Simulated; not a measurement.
C$_{3}$H$_{6}$OSi: several calculations on one system

## 1. Relaxation

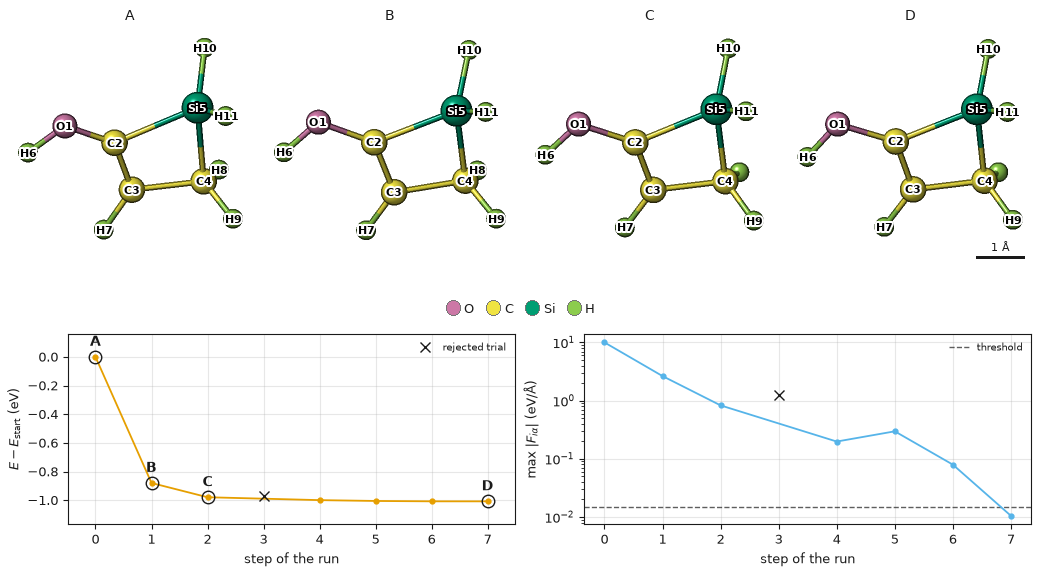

Frames of a relaxation of C3H6OSi, marked on the history of the run. A ball-and-stick model, seen at a tilt.

The run was meant to prepare an end point of a later path (torsion) calculation, from a guessed geometry; whether the relaxed structure still is that end point isn't judged here.

All numbers below come from RKS BHLYP-D4/STO-3G. Set-up: no spin polarisation; force threshold 0.015 eV/Å; at most 40 steps.

### Describe the path.

Over 6 accepted moves (7 points after the start) the energy falls by 1.008 eV. Largest force component: 10 eV/Å at the start, 0.01 eV/Å at the end. The line search rejected the trial step at point 3 of the run, counted from 0. The largest move after the best rigid fit is that of O1, 0.16 Å. By element the largest moves are O 0.16 Å, H 0.13 Å, C 0.07 Å, Si 0.04 Å. Among the contacts that change: O1–C2 1.238 → 1.389 Å, C2–Si5 1.912 → 1.851 Å, C4–H9 1.057 → 1.092 Å, C4–H8 1.121 → 1.092 Å. Among the angles between lasting bonds that change: H10–Si5–H11 120.0° → 109.6°, C2–O1–H6 111.6° → 104.4°, Si5–C4–H8 110.9° → 116.7°. The run took 17 s on 1 thread of Arm Neoverse V2, on a shared host, peak memory 0.12 GiB. From step 0 to 1: O and H atoms move most (0.16 Å), energy −0.880 eV. From step 1 to 2: H atoms move most (0.11 Å), energy −0.099 eV. From step 2 to 7: H6 moves most (0.08 Å), energy −0.029 eV.

Limits of the set-up: STO-3G is a minimal basis, so the numbers are rough.

## 2. Relaxation

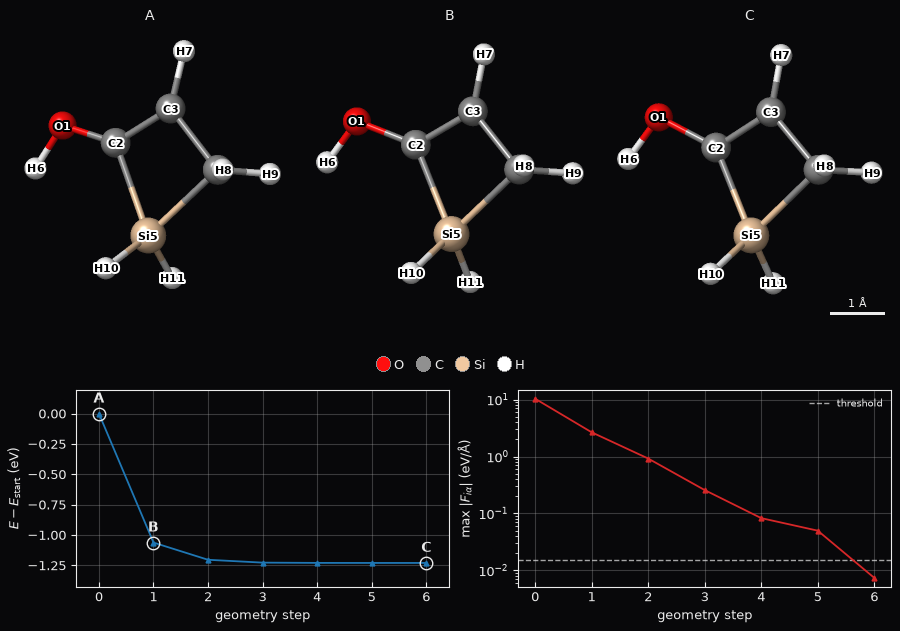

Frames of a relaxation of C3H6OSi, marked on the history of the run. A ball-and-stick model, seen at a tilt.

The run was meant to prepare an end point of a later path (torsion) calculation, from a guessed geometry; whether the relaxed structure still is that end point isn't judged here.

These are results of RKS BHLYP-D4/STO-3G, not measurements.

The input:
```yaml
crystal:
  periodic: [false, false, false]
  atoms:
    - { symbol: O, position_ang: [0.1496, 2.1241, -0.582] }
    - { symbol: C, position_ang: [0.0291, 0.9555, -0.1901] }
    - { symbol: C, position_ang: [0.00614, -0.25821, -0.76724] }
    - { symbol: C, position_ang: [-0.35316, -1.17514, 0.40556] }
    - { symbol: Si, position_ang: [-0.27632, 0.29466, 1.57821] }
    - { symbol: H, position_ang: [0.0362, 2.781, 0.1728] }
    - { symbol: H, position_ang: [0.05558, -0.52936, -1.84063] }
    - { symbol: H, position_ang: [0.47779, -1.89797, 0.61589] }
    - { symbol: H, position_ang: [-1.23969, -1.74764, 0.35065] }
    - { symbol: H, position_ang: [0.90638, 0.3776, 2.43593] }
    - { symbol: H, position_ang: [-1.59082, 0.6428, 2.11145] }
basis:
  gaussian: { orbitals: STO-3G }
hamiltonian:
  xc: { name: BHLYP }
  dispersion: d4
relax:
  f_tol: 0.015
  max_steps: 40
```

Launched with:
```bash
dft run input.yaml --threads 1 --pin off --max-ram 2048MiB --backend cpu --events-out ev --progress --plain --runs-dir out
```

Describe the path.

Answer. H6 moves most after the best rigid fit: 0.22 Å. Largest moves by element: H 0.22 Å, O 0.18 Å, C 0.10 Å, Si 0.06 Å. Among the contacts that change: O1–C2 1.238 → 1.397 Å, C2–Si5 1.912 → 1.858 Å, C4–H9 1.057 → 1.092 Å, C4–H8 1.121 → 1.092 Å. Among the angles between lasting bonds that change: O1–C2–Si5 129.4° → 141.0°, H10–Si5–H11 120.0° → 109.1°, O1–C2–C3 135.9° → 126.0°. The energy falls by 1.230 eV in 6 geometry steps. Largest force component: 10 eV/Å at the start, 0.0074 eV/Å at the end. From step 0 to 1: H6 moves most (0.19 Å), energy −1.062 eV. From step 1 to 6: O1 moves most (0.09 Å), energy −0.168 eV.

Limits of the set-up: STO-3G is a minimal basis, so the numbers are rough.

## 3. Path

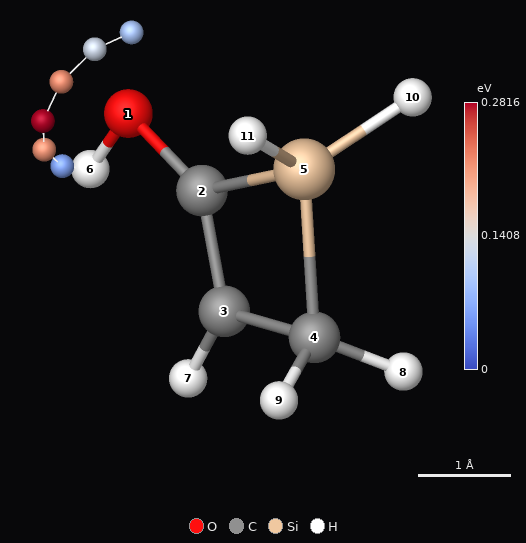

NEB run on C₃H₆OSi. Images are numbered from 0 (start) to 6 (end). The start is drawn whole; smaller spheres mark the moving atoms (H) in the later images, joined by lines and coloured by the energy of the image relative to the start. The picture is a ball-and-stick view, seen from a free direction.

These are results of RKS BHLYP-D4/STO-3G, not measurements. Settings: 5 movable images; climbing image; force threshold 0.05 eV/Å; iteration limit 60; starting path by image-dependent pair potential.

Describe the path and its energy.

The motion is a rotation about the O1–C2 bond by about 180°. No bond forms or breaks between the ends. Among the angles between lasting bonds that change up to the highest image: O1–C2–C3 131.9° → 129.1°, O1–C2–Si5 134.7° → 137.4°. The energy climbs by 0.282 eV to image 3 and then falls by 0.186 eV, so the end point sits at +0.096 eV. The band converged in 5 iterations. The largest component of the band force went from 2.1 to 0.041 eV/Å. The climbing image converged on the top of the path. Its vibrational analysis gives one imaginary mode (404i cm⁻¹), as a transition state must have.

Limits of the set-up: STO-3G is a minimal basis, so the numbers are rough.

Cost: 52 s on 1 thread of Arm Neoverse V2, with other jobs on the host, peak memory 0.1 GiB.
